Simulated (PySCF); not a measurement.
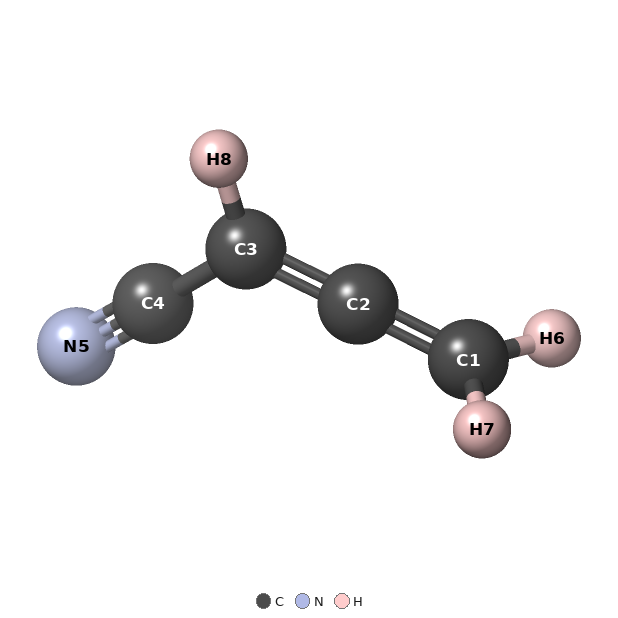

The geometry was computed by an optimisation with GFN2-xTB. No frequency run is at hand to confirm it as a minimum. Method: delta-SCF UKS SCAN, pcX-2 on the ionised atom, pcseg-1 elsewhere, spin-free X2C (PySCF 2.14.0).

Give the core-electron binding energies (to vacuum) of C1 1s, C2 1s, C3 1s, C4 1s, N5 1s.

```csv
atom,level,binding energy (eV)
C1,1s,291.5
C2,1s,291.6
C3,1s,292.2
C4,1s,292.2
N5,1s,404.8
```

Time and hardware: the PySCF run behind this (8 atoms in its input) needed 18 s on one thread (processor not recorded).
